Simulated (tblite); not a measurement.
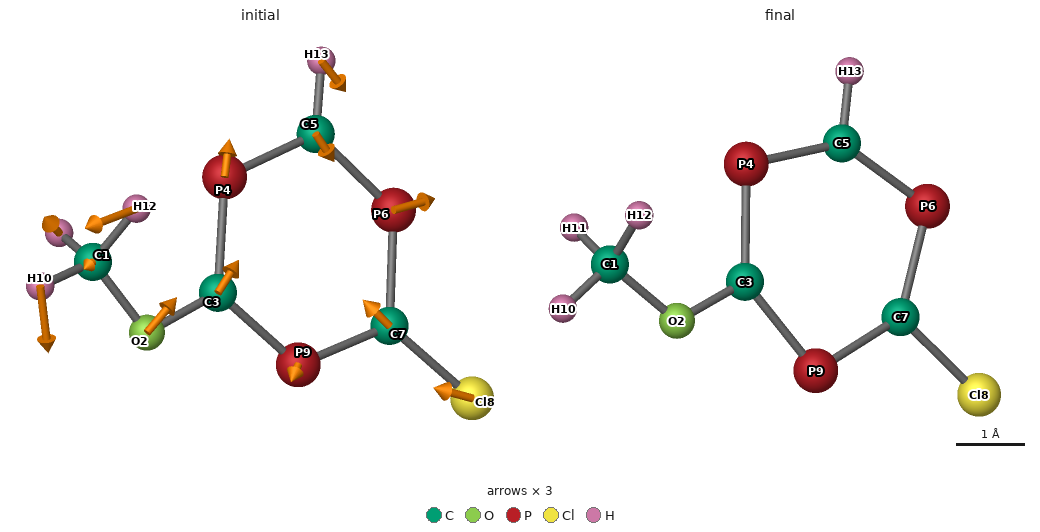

The structure of C$_{4}$H$_{4}$ClOP$_{3}$ before (left) and after (right) a relaxation, at one scale. The orange arrows give the displacements, magnified 3 times.

A ball-and-stick model, seen from a free direction.

Level of theory: tblite 0.8.0, GFN2-xTB geometry optimisation, gas phase. 

What changed between the two?

Answer. The energy falls by 2.180 eV in 55 geometry steps. The atom that moves furthest after the best rigid fit is H12 (0.39 Å). Largest moves by element: H 0.39 Å, P 0.27 Å, O 0.24 Å, Cl 0.24 Å, C 0.21 Å. Near-neighbour distances that change, for instance: P6–P9 2.909 → 3.234 Å, C1–P4 2.691 → 2.898 Å, C1–H10 1.139 → 1.089 Å, O2–C3 1.396 → 1.360 Å. Among the angles between lasting bonds that change: C5–P6–C7 125.4° → 103.3°, P6–C7–P9 114.7° → 136.7°, P4–C5–P6 117.9° → 137.0°.

Cost: the GFN2-xTB geometry optimisation behind this (13 atoms in its input) took 0.56 s of wall time on one thread of Arm Neoverse V1, with a peak memory of 0.18 GiB. The host was shared with other jobs.
